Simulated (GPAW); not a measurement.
# A Si chain with one N atom in line: converging a transmission, part 2 of 3

Wanted: a convergence study of zero-bias transport through a Si chain with one N atom in line, with run times.

GPAW 26.7.0; GPAW LCAO, PAW setups; Landauer transmission from Green's functions with principal layers (ASE), zero bias.

So far, transmission at the Fermi level (one spin): step 2 (the reference run) 2.11; step 3 (energies [-2, 2, 0.2] eV) 2.11; step 4 (energies [-2, 2, 0.1] eV) 2.11; step 8 (k-points along the lead 2) 2.13.

## (9) K-points along the lead: lead_nz = 4

run.py

```python
import json
import numpy as np
from ase import Atoms
from ase.transport.calculators import TransportCalculator
from gpaw import GPAW, FermiDirac
from gpaw.lcao.tools import get_lcao_hamiltonian
from scipy.linalg import eigh

# The junction with lead layers at both ends, along the third cell vector
device = Atoms(
    ['Si', 'Si', 'Si', 'Si', 'Si', 'N', 'Si', 'Si', 'Si', 'Si', 'Si'],
    positions=[
        [4.50000, 4.50000, 1.10000],
        [4.50000, 4.50000, 3.30000],
        [4.50000, 4.50000, 5.50000],
        [4.50000, 4.50000, 7.70000],
        [4.50000, 4.50000, 9.90000],
        [4.50000, 4.50000, 11.55740],
        [4.50000, 4.50000, 13.21480],
        [4.50000, 4.50000, 15.41480],
        [4.50000, 4.50000, 17.61480],
        [4.50000, 4.50000, 19.81480],
        [4.50000, 4.50000, 22.01480]],
    cell=[[9.0, 0.0, 0.0], [0.0, 9.0, 0.0], [0.0, 0.0, 23.1148]],
    pbc=True)

# One principal layer of the lead: the first 3 atoms of the device
lead = Atoms(
    ['Si', 'Si', 'Si'],
    positions=[
        [4.50000, 4.50000, 1.10000],
        [4.50000, 4.50000, 3.30000],
        [4.50000, 4.50000, 5.50000]],
    cell=[[9.0, 0.0, 0.0], [0.0, 9.0, 0.0], [0.0, 0.0, 6.6]],
    pbc=True)

settings = dict(mode='lcao', basis='dzp', xc='PBE', h=0.18,
                occupations=FermiDirac(0.1), maxiter=250,
                mixer=dict(beta=0.1, nmaxold=8, weight=100.0),
                convergence=dict(density=0.0001))
energies = np.arange(-2, 2 + 1e-9, 0.05)
eta = 0.0001
n1, n2 = 1, 1
# k and -k transmit alike, so half of the mesh across the current serves
mesh = [(i, j) for i in range(n1) for j in range(n2) if (i, j) <= (-i % n1, -j % n2)]
weights = np.array([1 if (i, j) == (-i % n1, -j % n2) else 2 for i, j in mesh]) / (n1 * n2)

# [... helper functions left out ...]
fermi_lead = ground_state(lead, (1, 1, 4), 'lead.txt')
fermi_device = ground_state(device, (1, 1, 4), 'device.txt')
# [... loop over the mesh left out, but for ...]
        # Shift the lead onto the potential of the device's first layer
        shift = ((H[:, 0, 0] - H0[:, 0, 0]) / S0[0, 0]).real.mean()
# [...]
kT = 8.617333e-5 * 200
bias = [0.1, 0.2, 0.5, 1.0, 1.5, 2.0]
# [... integrals and printing left out ...]
```

Started as:

```sh
$ OMP_NUM_THREADS=1 OPENBLAS_NUM_THREADS=1 python run.py
```

The program printed:

```text
basis functions: device 143, principal layer 39
Fermi level: lead -3.6993 eV, device -3.8274 eV; lead shifted by 0.2948 eV
largest coupling past the next layer 5.07e-05 eV, largest misfit of the first layer 0.067 eV
  E-E_F (eV)   T (one spin)  [channel counts left out]
    -2.000    1.0080e-11
    -1.950    1.0544e-11
    -1.900    1.1175e-11
    -1.850    1.2033e-11
    -1.800    1.3202e-11
    -1.750    1.4812e-11
    -1.700    1.7061e-11
    -1.650    2.0262e-11
    -1.600    2.4945e-11
    -1.550    3.2106e-11
    -1.500    4.4192e-11
    -1.450    7.1868e-11
    -1.400    2.2931e-10
    -1.350    6.3995e-09
    -1.300    9.0890e-02
    -1.250    2.1038e-01
[...]
1.650    1.6368e+00
     1.700    1.6434e+00
     1.750    1.6502e+00
     1.800    1.6571e+00
     1.850    1.6638e+00
     1.900    1.6704e+00
     1.950    1.6767e+00
     2.000    1.6826e+00
conductance at 200 K: 2.1008 G0 a cell; thermopower 0.127 uV/K
current from the zero-bias T(E) at 0.1 V: 16.271 uA
current from the zero-bias T(E) at 0.2 V: 32.502 uA
current from the zero-bias T(E) at 0.5 V: 80.595 uA
current from the zero-bias T(E) at 1.0 V: 157.1 uA
current from the zero-bias T(E) at 1.5 V: 228.03 uA
current from the zero-bias T(E) at 2.0 V: 291.24 uA
```

Wall time 34 s (1 thread of Arm Neoverse V2, shared host); peak memory 1.1 GiB.

Numbers from this step:

| Quantity | Value |
| --- | --- |
| conductance | 2.101 G₀ |
| largest coupling past the next principal layer | 5.07e-5 eV |
| largest misfit of the first principal layer | 0.06687 eV |
| shift that aligns the lead | 0.2948 eV |
| transmission at the Fermi level (one spin) | 2.102 |

One spin. Table of transmission, zone mean by energy, zero at the Fermi level:

```
energy (eV)  transmission, zone mean
    -2.0000                  1.0e-11
    -1.7500                  1.5e-11
    -1.5000                  4.4e-11
    -1.2500                    0.210
    -1.0000                    0.592
    -0.7500                     1.78
    -0.5000                     1.92
    -0.2500                     2.05
    -0.0500                     2.10
     0.0000                     2.10
     0.2500                     2.03
     0.5000                     1.89
     0.7500                     1.75
     1.0000                     1.65
     1.2500                     1.61
     1.5000                     1.62
     1.7500                     1.65
     2.0000                     1.68
```

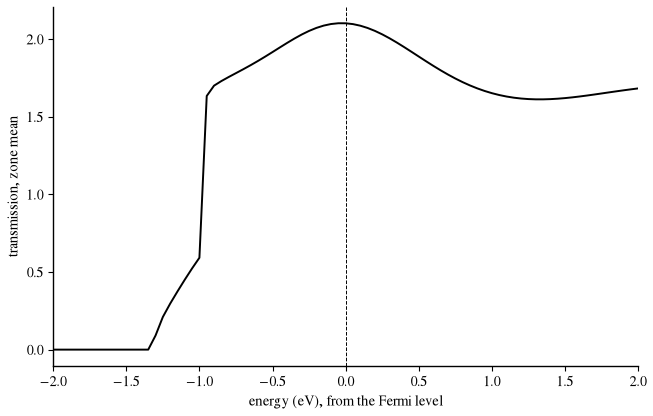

Transmission, zone mean against energy.

Not self-consistent under bias; the bias window is split evenly. Table of current through one cell, from the zero-bias transmission by bias:

```
bias (V)  current through one cell, from the zero-bias transmission (μA)
   0.100                                                            16.3
   0.200                                                            32.5
   0.500                                                            80.6
   1.000                                                             157
   1.500                                                             228
   2.000                                                             291
```

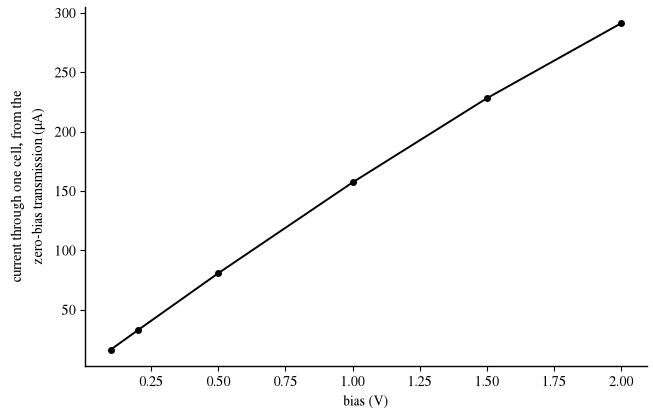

Current through one cell, from the zero-bias transmission, plotted against bias.

The conductance, 2.10 G₀, lies 0.5 % below that of the base run.

## (10) Varying the k-points along the lead: lead_nz = 8

Edit run.py of step 9 so:

```diff
@@ -48,3 +48,3 @@
 # [... helper functions left out ...]
-fermi_lead = ground_state(lead, (1, 1, 4), 'lead.txt')
+fermi_lead = ground_state(lead, (1, 1, 8), 'lead.txt')
 fermi_device = ground_state(device, (1, 1, 4), 'device.txt')
```

The program printed:

```text
basis functions: device 143, principal layer 39
Fermi level: lead -3.9482 eV, device -3.8274 eV; lead shifted by -0.0192 eV
largest coupling past the next layer 5.05e-05 eV, largest misfit of the first layer 0.050 eV
  E-E_F (eV)   T (one spin)  [channel counts left out]
    -2.000    9.5915e-12
    -1.950    1.0087e-11
    -1.900    1.0758e-11
[...]
1.950    1.6683e+00
     2.000    1.6730e+00
conductance at 200 K: 2.1117 G0 a cell; thermopower 0.3003 uV/K
current from the zero-bias T(E) at 0.1 V: 16.354 uA
current from the zero-bias T(E) at 0.2 V: 32.667 uA
current from the zero-bias T(E) at 0.5 V: 80.953 uA
current from the zero-bias T(E) at 1.0 V: 157.42 uA
current from the zero-bias T(E) at 1.5 V: 227.8 uA
current from the zero-bias T(E) at 2.0 V: 290.99 uA
```

Wall time 37 s (1 thread); peak memory 1.1 GiB.

The conductance equals that of the base run to 0.2 %.

## (11) Varying the k-points along the lead: lead_nz = 30

Edit run.py of step 10 so:

```diff
@@ -48,3 +48,3 @@
 # [... helper functions left out ...]
-fermi_lead = ground_state(lead, (1, 1, 8), 'lead.txt')
+fermi_lead = ground_state(lead, (1, 1, 30), 'lead.txt')
 fermi_device = ground_state(device, (1, 1, 4), 'device.txt')
```

The program printed:

```text
basis functions: device 143, principal layer 39
Fermi level: lead -3.9231 eV, device -3.8274 eV; lead shifted by 0.0006 eV
largest coupling past the next layer 5.05e-05 eV, largest misfit of the first layer 0.048 eV
  E-E_F (eV)   T (one spin)  [channel counts left out]
    -2.000    9.5620e-12
    -1.950    1.0061e-11
    -1.900    1.0736e-11
[...]
1.950    1.6674e+00
     2.000    1.6720e+00
conductance at 200 K: 2.113 G0 a cell; thermopower 0.3171 uV/K
current from the zero-bias T(E) at 0.1 V: 16.364 uA
current from the zero-bias T(E) at 0.2 V: 32.686 uA
current from the zero-bias T(E) at 0.5 V: 80.996 uA
current from the zero-bias T(E) at 1.0 V: 157.46 uA
current from the zero-bias T(E) at 1.5 V: 227.79 uA
current from the zero-bias T(E) at 2.0 V: 290.97 uA
```

It took 41 s on 1 thread; peak memory 1.1 GiB.

The conductance equals that of the base run to 0.2 %.

## (12) Convergence in the k-points along the lead

The runs and the base run on one axis.

This step: convergence of the conductance (GPAW 26.7.0).

Table of conductance by k-points along the lead:

```
k-points along the lead  conductance (G₀)
                    2.0              2.13
                    4.0              2.10
                    8.0              2.11
                   17.0              2.11
                   30.0              2.11
```

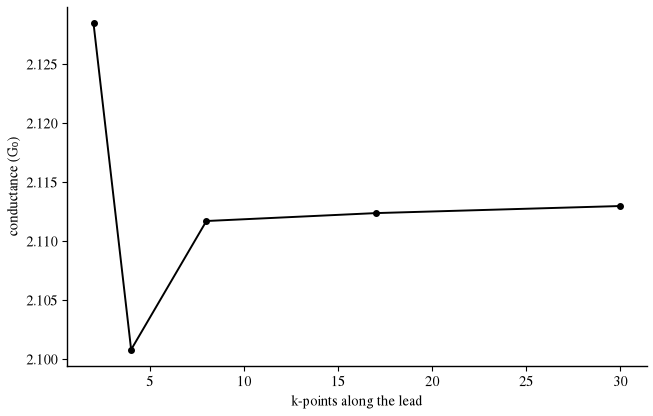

Conductance, plotted against k-points along the lead.

## (13) Varying the broadening: eta = 1e-06

The broadening keeps the Green's functions finite; too large a value absorbs electrons where channels are open and leaks them where none are.

This step: GPAW LCAO, PAW setups; Landauer transmission from Green's functions with principal layers (ASE), zero bias (GPAW 26.7.0).

Edit run.py of step 11 so:

```diff
@@ -41,3 +41,3 @@
 energies = np.arange(-2, 2 + 1e-9, 0.05)
-eta = 0.0001
+eta = 1e-06
 n1, n2 = 1, 1
@@ -48,3 +48,3 @@
 # [... helper functions left out ...]
-fermi_lead = ground_state(lead, (1, 1, 30), 'lead.txt')
+fermi_lead = ground_state(lead, (1, 1, 17), 'lead.txt')
 fermi_device = ground_state(device, (1, 1, 4), 'device.txt')
```

The program printed:

```text
basis functions: device 143, principal layer 39
Fermi level: lead -3.9220 eV, device -3.8274 eV; lead shifted by 0.0052 eV
largest coupling past the next layer 5.05e-05 eV, largest misfit of the first layer 0.049 eV
  E-E_F (eV)   T (one spin)  [channel counts left out]
    -2.000    9.5849e-16
    -1.950    1.0083e-15
    -1.900    1.0756e-15
    -1.850    1.1665e-15
    -1.800    1.2899e-15
    -1.750    1.4593e-15
    -1.700    1.6952e-15
    -1.650    2.0303e-15
    -1.600    2.5201e-15
    -1.550    3.2719e-15
    -1.500    4.5693e-15
    -1.450    7.8665e-15
    -1.400    3.3935e-14
    -1.350    4.6719e-12
    -1.300    6.7429e-02
    -1.250    1.6972e-01
[...]
1.650    1.6395e+00
     1.700    1.6442e+00
     1.750    1.6491e+00
     1.800    1.6546e+00
     1.850    1.6591e+00
     1.900    1.6640e+00
     1.950    1.6689e+00
     2.000    1.6735e+00
conductance at 200 K: 2.1143 G0 a cell; thermopower 0.3093 uV/K
current from the zero-bias T(E) at 0.1 V: 16.375 uA
current from the zero-bias T(E) at 0.2 V: 32.707 uA
current from the zero-bias T(E) at 0.5 V: 81.05 uA
current from the zero-bias T(E) at 1.0 V: 157.59 uA
current from the zero-bias T(E) at 1.5 V: 228.01 uA
current from the zero-bias T(E) at 2.0 V: 291.27 uA
```

Elapsed: 40 s, on 1 thread; peak memory 1.1 GiB.

This step gave:

* conductance: 2.114 G₀
* largest misfit of the first principal layer: 0.04887 eV
* shift that aligns the lead: 0.005177 eV
* transmission at the Fermi level (one spin): 2.116

One spin. Table of transmission, zone mean by energy, zero at the Fermi level:

```
energy (eV)  transmission, zone mean
    -2.0000                        0
    -1.7500                        0
    -1.5000                        0
    -1.2500                    0.170
    -1.0000                    0.620
    -0.7500                     1.76
    -0.5000                     1.91
    -0.2500                     2.08
    -0.0500                     2.12
     0.0000                     2.12
     0.2500                     2.02
     0.5000                     1.88
     0.7500                     1.74
     1.0000                     1.66
     1.2500                     1.63
     1.5000                     1.63
     1.7500                     1.65
     2.0000                     1.67
```

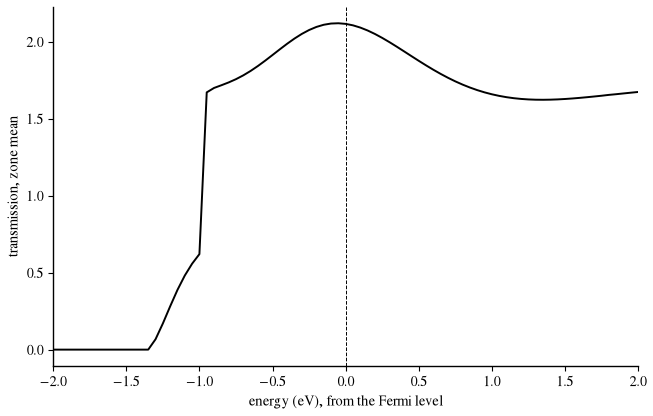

Transmission, zone mean, plotted against energy.

Not self-consistent under bias; the bias window is split evenly. Current through one cell, from the zero-bias transmission against bias:

```
bias (V)  current through one cell, from the zero-bias transmission (μA)
   0.100                                                            16.4
   0.200                                                            32.7
   0.500                                                            81.1
   1.000                                                             158
   1.500                                                             228
   2.000                                                             291
```

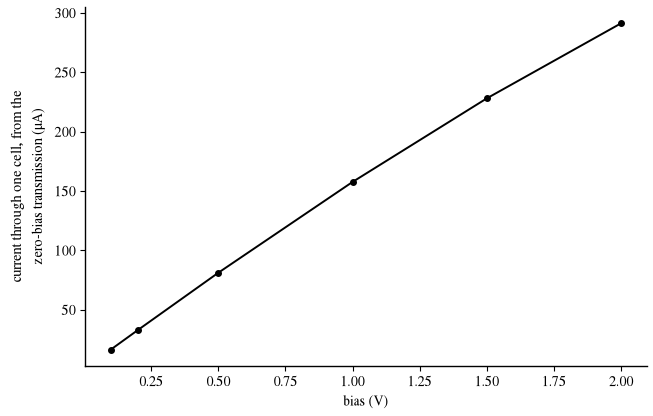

Current through one cell, from the zero-bias transmission against bias.

The conductance equals that of the base run to 0.2 %.

## (14) Varying the broadening: eta = 0.001

Edit run.py of step 13 so:

```diff
@@ -41,3 +41,3 @@
 energies = np.arange(-2, 2 + 1e-9, 0.05)
-eta = 1e-06
+eta = 0.001
 n1, n2 = 1, 1
```

The program printed:

```text
basis functions: device 143, principal layer 39
Fermi level: lead -3.9220 eV, device -3.8274 eV; lead shifted by 0.0052 eV
largest coupling past the next layer 5.05e-05 eV, largest misfit of the first layer 0.049 eV
  E-E_F (eV)   T (one spin)  [channel counts left out]
    -2.000    9.5849e-10
    -1.950    1.0083e-09
    -1.900    1.0755e-09
    -1.850    1.1665e-09
    -1.800    1.2899e-09
    -1.750    1.4593e-09
    -1.700    1.6952e-09
    -1.650    2.0303e-09
    -1.600    2.5201e-09
    -1.550    3.2719e-09
    -1.500    4.5693e-09
    -1.450    7.8662e-09
    -1.400    3.3928e-08
    -1.350    4.6435e-06
    -1.300    6.3728e-02
    -1.250    1.6313e-01
[...]
1.650    1.6291e+00
     1.700    1.6338e+00
     1.750    1.6387e+00
     1.800    1.6440e+00
     1.850    1.6487e+00
     1.900    1.6536e+00
     1.950    1.6585e+00
     2.000    1.6631e+00
conductance at 200 K: 2.0949 G0 a cell; thermopower 0.2944 uV/K
current from the zero-bias T(E) at 0.1 V: 16.225 uA
current from the zero-bias T(E) at 0.2 V: 32.407 uA
current from the zero-bias T(E) at 0.5 V: 80.308 uA
current from the zero-bias T(E) at 1.0 V: 156.14 uA
current from the zero-bias T(E) at 1.5 V: 225.9 uA
current from the zero-bias T(E) at 2.0 V: 288.39 uA
```

Wall time 37 s (1 thread); peak memory 1.1 GiB.

This step gave:

| Item | Value |
| --- | --- |
| conductance | 2.095 G₀ |
| transmission at the Fermi level (one spin) | 2.096 |

One spin. Table of transmission, zone mean by energy, zero at the Fermi level:

```
energy (eV)  transmission, zone mean
    -2.0000                  9.6e-10
    -1.7500                   1.5e-9
    -1.5000                   4.6e-9
    -1.2500                    0.163
    -1.0000                    0.608
    -0.7500                     1.73
    -0.5000                     1.89
    -0.2500                     2.06
    -0.0500                     2.10
     0.0000                     2.10
     0.2500                     2.01
     0.5000                     1.86
     0.7500                     1.73
     1.0000                     1.65
     1.2500                     1.61
     1.5000                     1.62
     1.7500                     1.64
     2.0000                     1.66
```

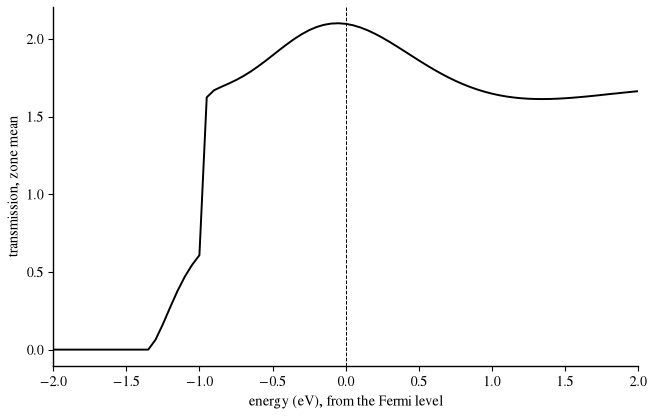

Transmission, zone mean against energy.

Not self-consistent under bias; the bias window is split evenly. Current through one cell, from the zero-bias transmission against bias:

```
bias (V)  current through one cell, from the zero-bias transmission (μA)
   0.100                                                            16.2
   0.200                                                            32.4
   0.500                                                            80.3
   1.000                                                             156
   1.500                                                             226
   2.000                                                             288
```

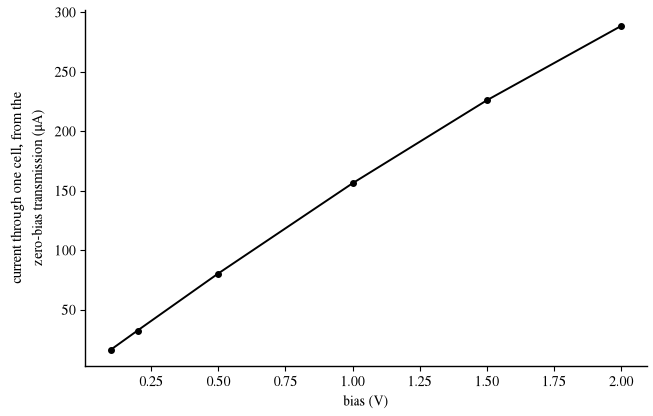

Current through one cell, from the zero-bias transmission against bias.

The conductance, 2.09 G₀, lies 0.8 % below that of the base run.

## (15) Broadening: eta = 0.01

Edit run.py of step 14 so:

```diff
@@ -41,3 +41,3 @@
 energies = np.arange(-2, 2 + 1e-9, 0.05)
-eta = 0.001
+eta = 0.01
 n1, n2 = 1, 1
```

The program printed:

```text
basis functions: device 143, principal layer 39
Fermi level: lead -3.9220 eV, device -3.8274 eV; lead shifted by 0.0052 eV
largest coupling past the next layer 5.05e-05 eV, largest misfit of the first layer 0.049 eV
  E-E_F (eV)   T (one spin)  [channel counts left out]
    -2.000    9.5839e-08
    -1.950    1.0081e-07
    -1.900    1.0754e-07
[...]
1.950    1.5676e+00
     2.000    1.5723e+00
conductance at 200 K: 1.9287 G0 a cell; thermopower 0.1615 uV/K
current from the zero-bias T(E) at 0.1 V: 14.937 uA
current from the zero-bias T(E) at 0.2 V: 29.836 uA
current from the zero-bias T(E) at 0.5 V: 73.937 uA
current from the zero-bias T(E) at 1.0 V: 143.75 uA
current from the zero-bias T(E) at 1.5 V: 207.8 uA
current from the zero-bias T(E) at 2.0 V: 263.64 uA
```

It took 37 s on 1 thread; peak memory 1.1 GiB.

The conductance, 1.93 G₀, lies 8.7 % below that of the base run.

## (16) Broadening: eta = 0.05

Edit run.py of step 15 so:

```diff
@@ -41,3 +41,3 @@
 energies = np.arange(-2, 2 + 1e-9, 0.05)
-eta = 0.01
+eta = 0.05
 n1, n2 = 1, 1
```

The program printed:

```text
basis functions: device 143, principal layer 39
Fermi level: lead -3.9220 eV, device -3.8274 eV; lead shifted by 0.0052 eV
largest coupling past the next layer 5.05e-05 eV, largest misfit of the first layer 0.049 eV
  E-E_F (eV)   T (one spin)  [channel counts left out]
    -2.000    2.3899e-06
    -1.950    2.5134e-06
    -1.900    2.6803e-06
[...]
1.950    1.2210e+00
     2.000    1.2256e+00
conductance at 200 K: 1.3428 G0 a cell; thermopower -0.3968 uV/K
current from the zero-bias T(E) at 0.1 V: 10.4 uA
current from the zero-bias T(E) at 0.2 V: 20.773 uA
current from the zero-bias T(E) at 0.5 V: 51.488 uA
current from the zero-bias T(E) at 1.0 V: 100.11 uA
current from the zero-bias T(E) at 1.5 V: 144.25 uA
current from the zero-bias T(E) at 2.0 V: 180.29 uA
```

Wall time 38 s (1 thread); peak memory 1.1 GiB.

One spin. The transmission, zone mean by energy, zero at the Fermi level:

```
energy (eV)  transmission, zone mean
    -2.0000                   2.4e-6
    -1.7500                   3.6e-6
    -1.5000                   1.1e-5
    -1.2500                   0.0272
    -1.0000                    0.250
    -0.7500                    0.927
    -0.5000                     1.13
    -0.2500                     1.27
     0.0000                     1.34
     0.1000                     1.35
     0.2500                     1.33
     0.5000                     1.28
     0.7500                     1.22
     1.0000                     1.18
     1.2500                     1.17
     1.5000                     1.18
     1.7500                     1.20
     2.0000                     1.23
```

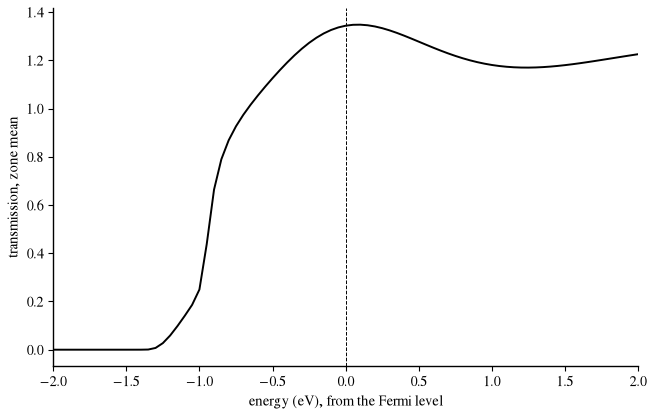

Transmission, zone mean against energy.

The conductance, 1.34 G₀, lies 36 % below that of the base run.

## (17) Convergence in the broadening

The runs and the base run on one axis.

This step: convergence of the conductance (GPAW 26.7.0).

Conductance against log10 of the broadening in eV:

```
log10 of the broadening in eV  conductance (G₀)
                        -6.00              2.11
                        -4.00              2.11
                        -3.00              2.09
                        -2.00              1.93
                        -1.30              1.34
```

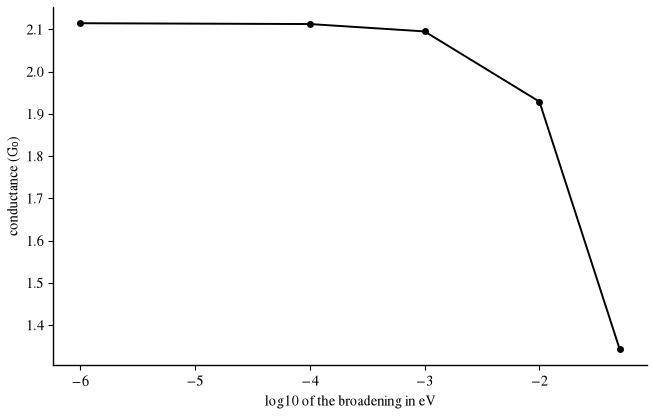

Conductance against log10 of the broadening in eV.

[end of part 2 of 3]

[Logs are printed without paths, hosts, clocks, repeated set-up lines and the standing remarks that a program may print on its own settings, such as how far it seeks lower states.]

[Hosts, paths, dates, database ids (printed as entryN), source tags and the programs' standing remarks are cut or masked in the printed files.]
